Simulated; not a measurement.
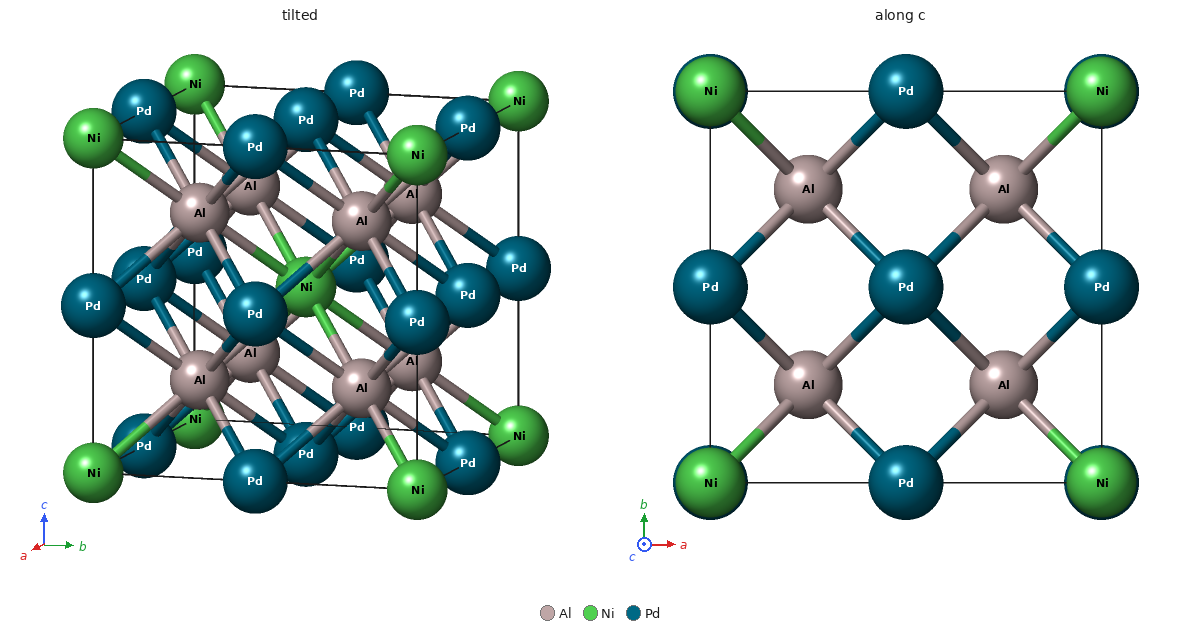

Structure drawing (ball-and-stick), viewed slightly off an axis and along the c axis. The box is the conventional unit cell; atoms on or close to its faces, edges and corners are drawn wherever they repeat.

Al₄NiPd₃, space group Im-3m (No. 229), a = 6.075 Å, b = 6.075 Å, c = 6.075 Å, α = 90.00°, β = 90.00°, γ = 90.00°. Starting structure: a structure type filled with these elements by a generator (whether the compound takes this form wasn't checked). Earlier steps of the study may have refined or changed the cell and positions. An electronic-structure calculation with the program was run on it.

This one geometry was computed with an electronic-structure code (DFT, plane waves, PAW) at three levels of theory: r2SCAN, LDA and PBE.

**Which level gives the highest pressure at this volume, and what does that say about its equilibrium volume?**

Highest: PBE (0.0 GPa), which points to the largest equilibrium volume. Lowest, with the smallest volume: LDA (-9.5 GPa). Levels within 0.5 GPa of each other can't be told apart.

**How does the band gap change with the level of theory?**

All levels give a metal.

**Collect the results in a table.**

| level | cutoff (eV) | k-mesh of the run's cell | gap (eV) | pressure (GPa) |
| --- | --- | --- | --- | --- |
| r2SCAN | 500 | 10×10×10 | metal | -4.1 |
| LDA | 420 | 10×10×10 | metal | -9.5 |
| PBE | 420 | 10×10×10 | metal | 0.0 |

Gaps are taken on the k-mesh, the band path or extra points of each run.

Wall-clock times with 8 atoms in the input: PBE single point, 26 s; LDA single point, 26 s; r2SCAN single point, 37 s. They ran on 4 threads of Arm Neoverse V2. Launch command: `dft run input.yaml --threads 4 --pin off --max-ram 8192MiB --backend cpu --events-out ev --progress --plain --runs-dir out`. Each time covers all that its run computed. The hosts were shared, and the program was a development build.
